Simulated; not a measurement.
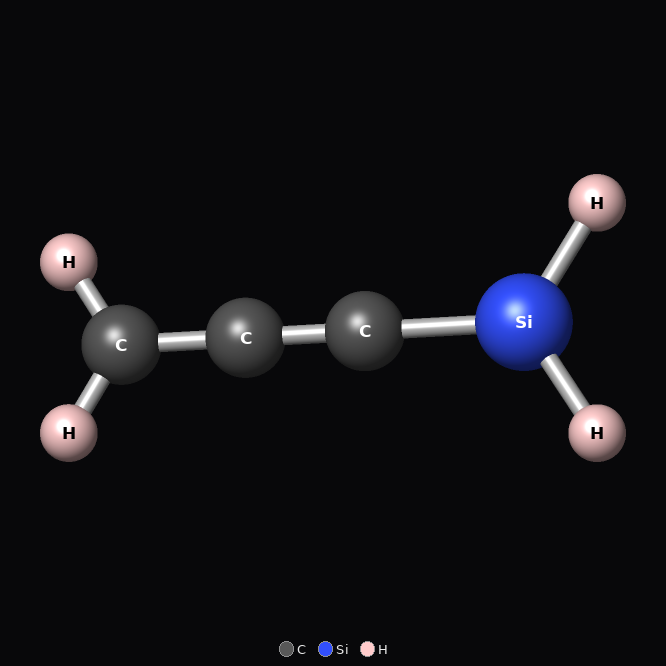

The picture shows a molecular structure as a ball-and-stick model. Every bond is drawn as one stick, whatever its order.

**What is the molecular formula?**

C₃H₄Si, 8 atoms: 3 carbon, 4 hydrogen and 1 silicon.

**Give a SMILES string for it.**

C=C=C=[SiH2]

**How many bonds of each kind are drawn?**

2 C–C, 2 C–H, 2 Si–H, 1 C–Si.

**Name some functional groups or characteristic bonds that it holds.**

Among them: Si–H bond.

More results for the same structure follow; atom numbers are the same in all pictures, views and colours differ. Computed geometry: PBE0-D4/def2-TZVP optimisation. No frequency run is at hand to confirm it as a minimum.

Shape

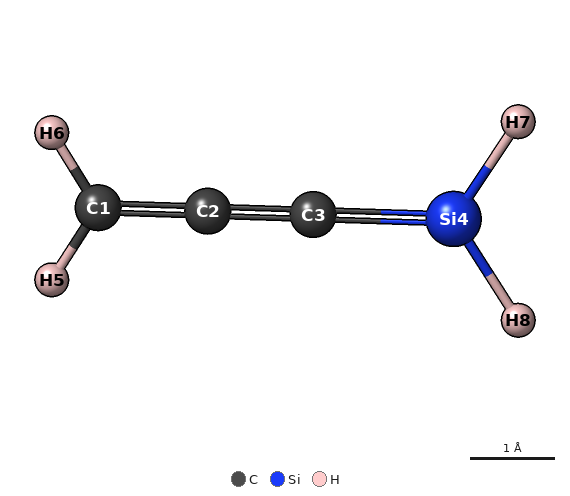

Numbered structure. No frequency run is at hand to confirm it as a minimum.

Which atoms are bonded, and how long are the bonds?

```tsv
bond	length (Å)	order
C1–C2	1.315	double
C1–H5	1.084	single
C1–H6	1.084	single
C2–C3	1.265	double
C3–Si4	1.685	double
Si4–H7	1.474	single
Si4–H8	1.474	single
```

Electronic properties

No frequency run is at hand to confirm it as a minimum. Level of theory: RKS PBE0-D4/def2-TZVPP.

**What is the LUMO energy (Kohn–Sham orbital)?**

−2.11 eV.

**What is the dispersion correction?**

−12.2 kJ/mol.

**Give the HOMO energy (Kohn–Sham orbital) at this level.**

−6.08 eV.

Dipole moment

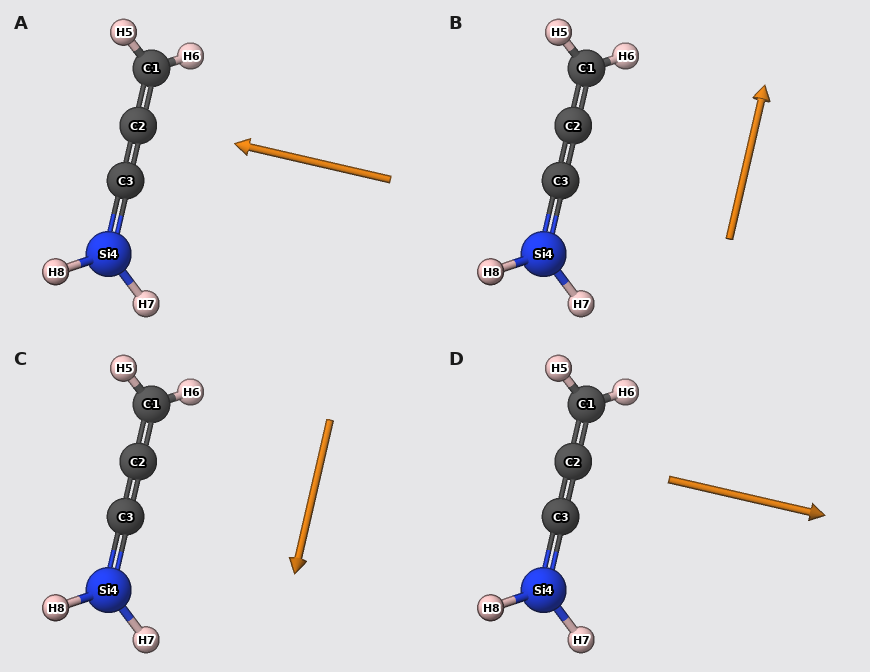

The same molecule four times, each with an arrow. No frequency run is at hand to confirm it as a minimum. Properties computed with RKS PBE0-D4/def2-TZVP.

**Which arrow points along the dipole moment, from the negative to the positive end?**

C. The dipole moment is 0.88 D; it points from the side of H5, H6 to the side of H7, H8 (the outermost atoms at the two ends).

Charges

The questions are on Mulliken charges. No frequency run is at hand to confirm it as a minimum. Properties computed with RKS PBE0-D4/def2-TZVP.

Give the Mulliken charges atom by atom.

| atom | value (e) |
| --- | --- |
| C1 | −0.36 |
| C2 | −0.12 |
| C3 | −0.06 |
| Si4 | 0.19 |
| H5 | 0.16 |
| H6 | 0.16 |
| H7 | 0.02 |
| H8 | 0.02 |

Mulliken values depend strongly on the basis set and can even reverse the polarity of a bond.

Wall-clock times with 8 atoms in the input: PBE0-D4/def2-TZVPP, 2.7 s; PBE0-D4/def2-TZVP relaxation, 22 s. They ran on 2 threads of Arm Neoverse V1. Launch command: `dft run in.yaml --threads 2 --pin off --events-out ev --progress --plain --max-ram 4352MiB`. This isn't a like-for-like benchmark. The hosts were shared, so the times are rough. The program was a development build.
